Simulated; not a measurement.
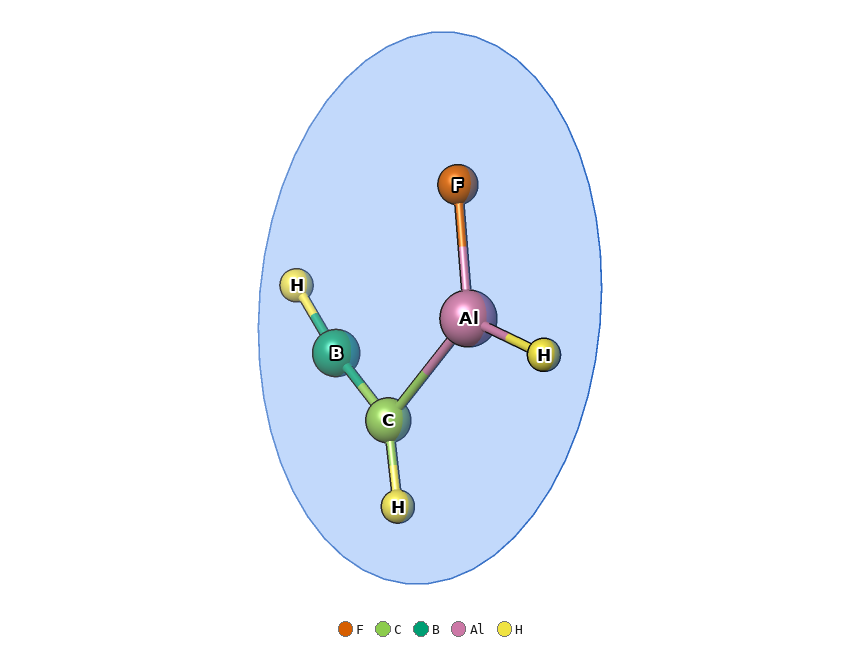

All proper rotation axes (lines) and mirror planes (discs) of the structure are drawn in. Depth is shown by fading: the farther an atom, the more it takes the colour of the background. Computed geometry: PBE0-D4/def2-TZVP optimisation. No frequency run is at hand to confirm it as a minimum.

**Name the symmetry elements and the point group.**

It has 1 mirror plane. Point group Cs. The group has 2 operations. The geometry is achiral, and symmetry allows a dipole moment.

The PBE0-D4/def2-TZVP run behind this (7 atoms in its input) took 18 s (wall time) on 2 threads of Arm Neoverse V2. The host was shared, so the time is rough. The program was a development build.
